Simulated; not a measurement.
# Layer-resolved density of states of Au(531)

The density of states of Au(531), projected onto the atoms of each layer (r²SCAN, 12 × 12 k-points in the plane). Symbols along the top name the layers, the dashed line is the Fermi level. The brightest or darkest 1 % of values share one colour.

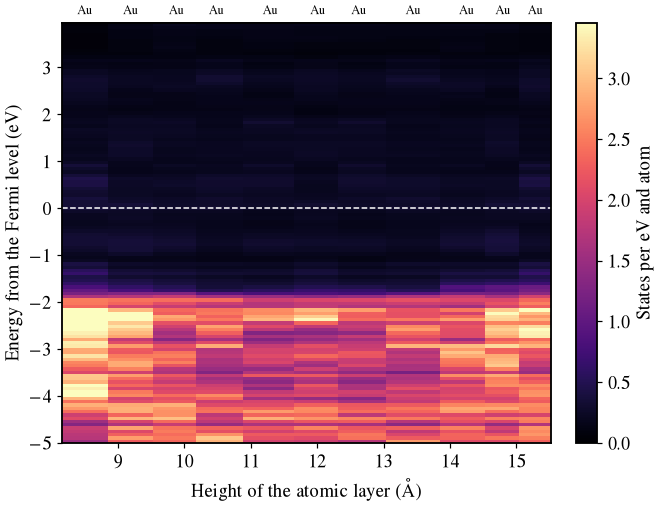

Within 1 eV of the Fermi level the lowest layer holds 0.30 states per eV and atom, the topmost 0.28 and the middle one 0.22. Near the lower face the layers keep the bulk's spacing, near the upper one they are relaxed. Spin–orbit coupling is left out.

Unless a measurement is named, the values are calculated.

Measured cost: 11 min on 4 threads of Arm Neoverse V1, shared host (SCF and DOS, r2SCAN, Au, 11 atoms, k-mesh 12×12×1, cutoff 500 eV).
